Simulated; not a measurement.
# 1T-GeS2 bilayer, AA: dipole of the cell against applied field, fitted and tested on a withheld row

System: 1T-GeS2 bilayer, AA, 4 S and 2 Ge in the cell. Cell as run: a = 3.374, b = 3.374, c = 26.299 Å, angles 90.0, 90.0, 120.0°, 6 atoms. From the study “1T-GeS2 bilayer (AA) in a perpendicular field”.

Method: plane-wave DFT, PBEsol-D3(BJ), built-in PAW; response to a field along the normal, atoms held. The program's warnings: xc potential rough in thin density. Semilocal functionals give gaps that are too small, and excitons are not included. The field series itself is without spin-orbit coupling.

Results; the value marked ? is withheld:

```
applied field (V/Å)  dipole of the cell (e·Å)
              -0.25                   -0.1324
              -0.03                   -0.0159
                  0                    0.0000
               0.03                    0.0159
               0.15                         ?
               0.25                    0.1324
```

Choose a law, fit it, and give the withheld dipole of the cell (applied field = 0.15 V/Å).

**Law.** In a weak field the induced dipole is proportional to the field, so the points should lie on a straight line whose intercept is the permanent dipole. In symbols, p = c0 + c1 F, with dipole of the cell in e·Å.

**Fit.** Least squares on 5 rows: the means are 0 for F and 0 for the value; the sums about the means are Sxx = 0.1268 and Sxy = 0.067154. So c1 = Sxy/Sxx = 0.529606 and c0 = 0 − c1 × 0 = 0.

| applied field (V/Å) | computed | fit | computed − fit |
| --- | --- | --- | --- |
| -0.25 | -0.1324 | -0.13240 | 0.00000 |
| -0.03 | -0.0159 | -0.01589 | -0.00001 |
| 0 | 0.0000 | 0.00000 | 0.00000 |
| 0.03 | 0.0159 | 0.01589 | 0.00001 |
| 0.25 | 0.1324 | 0.13240 | 0.00000 |

The slope, 0.53 e Å²/V, is the response of the cell; times 14.40 eV Å it is a polarisability volume α of 7.63 Å³. Over the cell's area of 9.86 Å², 4πα/A = 9.72 Å, which in a slab model is d (1 − 1/ε).

**Prediction.** At applied field = 0.15 V/Å the law predicts 0.07944 e·Å. The computed value is 0.0794 e·Å, within one unit of its last digit of the prediction. The row lies between fitted rows, so this is an interpolation. The miss is of the size of the rounding of the printed values.

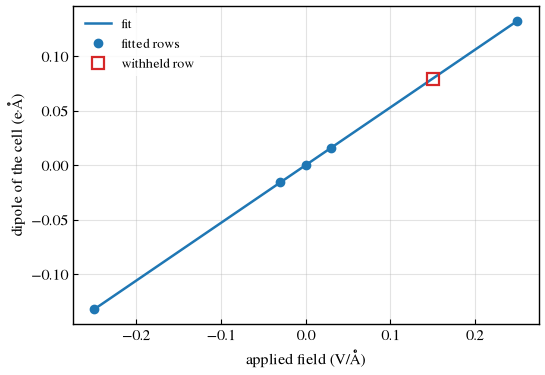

The rows, the fitted law and the withheld row.

Wall times in the study that this comes from, which may hold more runs than are used here (PBEsol-D3(BJ), GeS2, 6 atoms, k-mesh 18×18×1, cutoff 420 eV), all on 4 threads of Arm Neoverse V2, shared host:

| run | runs | wall time |
| --- | --- | --- |
| SCF, bands and DOS | 2 | 23 to 25 s each |
| SCF and bands | 4 | 15 to 16 s each |

[Logs are printed without paths, hosts, clocks, repeated set-up lines and the standing remarks that a program may print on its own settings, such as how far it seeks lower states.]

[Hosts, paths, dates, database ids (printed as entryN), source tags and the programs' standing remarks are cut or masked in the printed files.]

[Maps of the electrostatic potential energy from the program leave out the sawtooth potential of an applied field or a dipole correction, so their vacuum need not be flat; planar profiles and work functions include it.]
